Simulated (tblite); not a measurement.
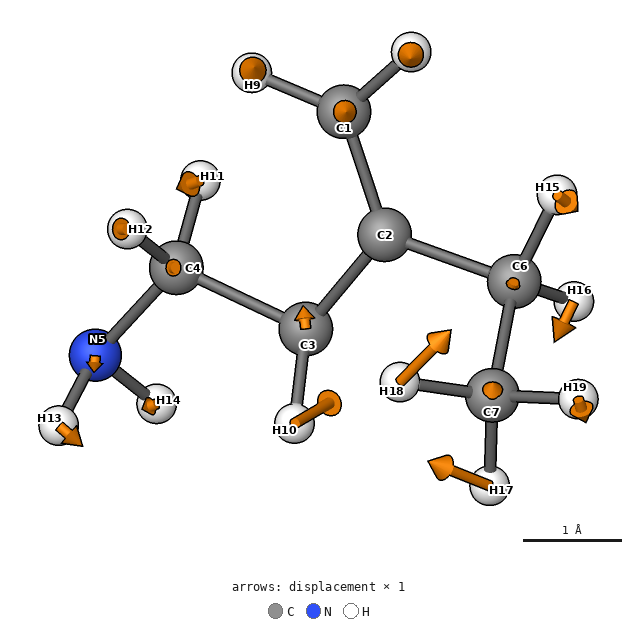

This is a relaxation of C$_{6}$H$_{12}$N (multiplicity 2). The starting structure is drawn; orange arrows show the displacements, at their true length. The two geometries are superimposed by the best rigid fit.

Style: ball-and-stick. Shown at a tilt.

These are results of GFN2-xTB geometry optimisation, gas phase in tblite 0.8.0, not measurements. 

**Which element moves most?**

Hydrogen: up to 1.06 Å, against 0.31 Å for carbon.

**Describe the change and its energy.**

An H atom moves most after the best rigid fit: 1.06 Å. By element the largest moves are H 1.06 Å, C 0.31 Å, N 0.19 Å. Some distances before and after: C–C 1.478 → 1.386 Å, H–N 1.062 → 1.015 Å, C–H 1.125 → 1.088 Å, C–C 1.496 → 1.528 Å. Bond angles that change, for instance: C–C–C 109.2° → 125.6°, C–C–H 115.4° → 109.3°, C–C–H 114.9° → 120.9°. Among other motions, groups turn about C–C by about 25°, C–C by about 25°. Over 100 geometry steps the energy falls by 26.4 kcal/mol.

Cost: the GFN2-xTB geometry optimisation behind this (19 atoms in its input) needed 0.95 s on one thread of Intel Xeon Platinum 8259CL, with a peak memory of 0.18 GiB. The host was shared with other jobs, which can slow a run.
